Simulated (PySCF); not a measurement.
# C6H4BF2S (SMILES FB(F)C#CC1=CC[CH]S1) (doublet): what the fields show

```xyz
14

F     4.6200   -1.1580    0.0005
B     3.9578   -0.0505   -0.2813
F     4.7166    0.9686   -0.6382
C     2.4568    0.0400   -0.2003
C     1.2470    0.0937   -0.1279
C    -0.1433    0.1840   -0.0546
C    -1.0110   -0.7677    0.3394
C    -2.4477   -0.3764    0.3117
C    -2.4694    1.0281   -0.1728
S    -0.9414    1.6913   -0.5131
H    -0.7004   -1.7484    0.6544
H    -2.9058   -0.4741    1.3101
H    -3.0288   -1.0471   -0.3431
H    -3.3509    1.6161   -0.3168
```

Geometry: GFN2-xTB.

Computed with PySCF 2.14.0, density-fitted response routines, UKS B3LYP, pcH-1 on B C F H S, non-relativistic, mean-field spin-orbit, GIAO.

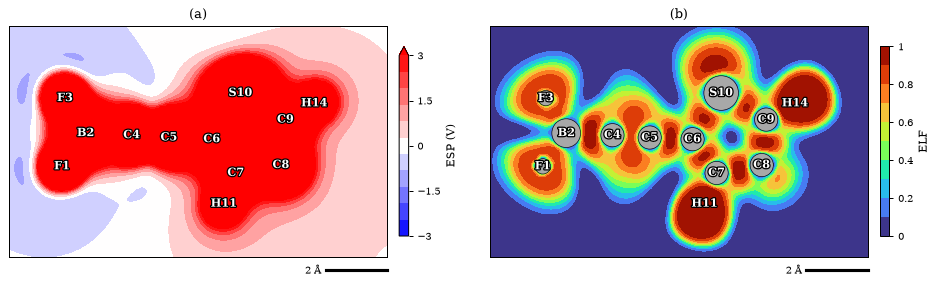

Figure 1. (a) molecular electrostatic potential; (b) ELF on the plane of atoms C7, C6 and S10. Grey discs cover the atomic cores in the ELF map.

> Describe what can be read from this map.

The section cuts through F, B, C, S and H sites. C–C (1.21 Å): the ELF peaks at about 0.85 between the atoms: a short, multiple covalent bond. B–F (1.32 Å): the ELF peaks at about 0.85 between the atoms; a polar covalent bond. C–B (1.51 Å): the ELF peaks at about 1 between the atoms: localised, covalent bonding. C–S (1.70 Å): the ELF peaks at about 0.90 between the atoms; a covalent bond. C–H (1.07 Å): the ELF climbs to about 1 towards the hydrogen, as it does in any bond to H; an ordinary covalent bond to hydrogen. The ELF also peaks beside F1, F3 and S10, away from the bonds: non-bonding electrons, paired or unpaired. In this plane, outside the dense part of the molecule, the potential is most negative (−0.9 V) near F3.

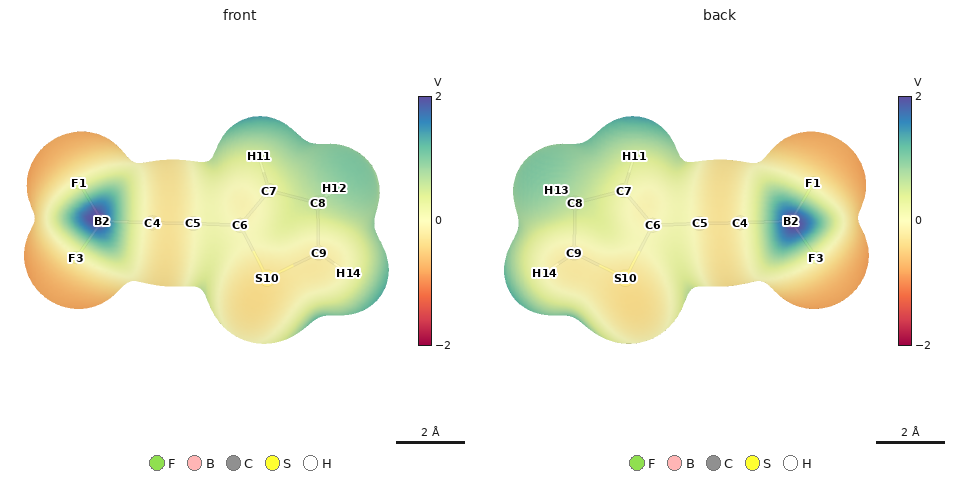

Figure 2. The molecular electrostatic potential painted on the density surface at 0.002 e/bohr³, seen from the front and from behind; the colour scale runs from red (negative) to blue (positive).

> Describe the electrostatic potential map.

The most negative region (about −0.8 V, or −18 kcal/mol for a unit charge) lies over F1 and F3, the most positive (about +1.9 V, or +44 kcal/mol for a unit charge) over B2.

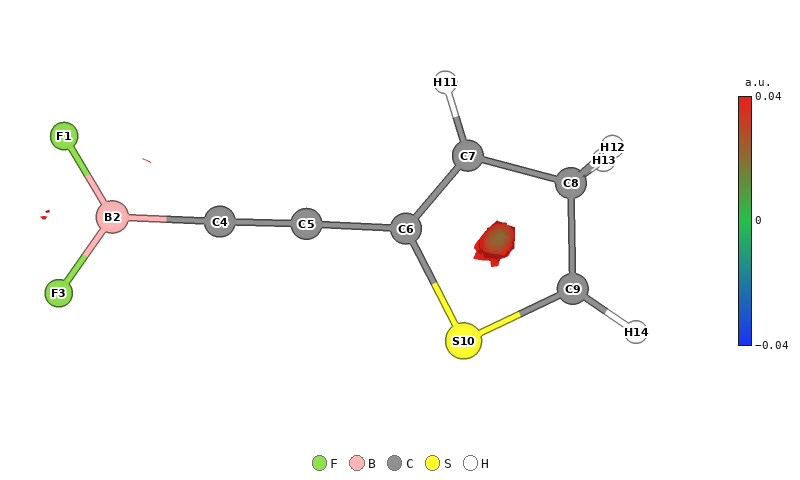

Figure 3. Non-covalent interaction (NCI) plot: the surface where the reduced density gradient is 0.6, for densities under 0.05 a.u., coloured by sign(λ₂)ρ; seen across its widest extent.

> Identify the weak interactions.

Inside the ring or cage of C6, C7, C8, C9 and S10: steric crowding (red).

Timing: the PySCF run behind this (14 atoms in its input) took 2.5 min of wall time on one thread of Arm Neoverse V1, with a peak memory of 1.1 GiB. The host was shared with other jobs.
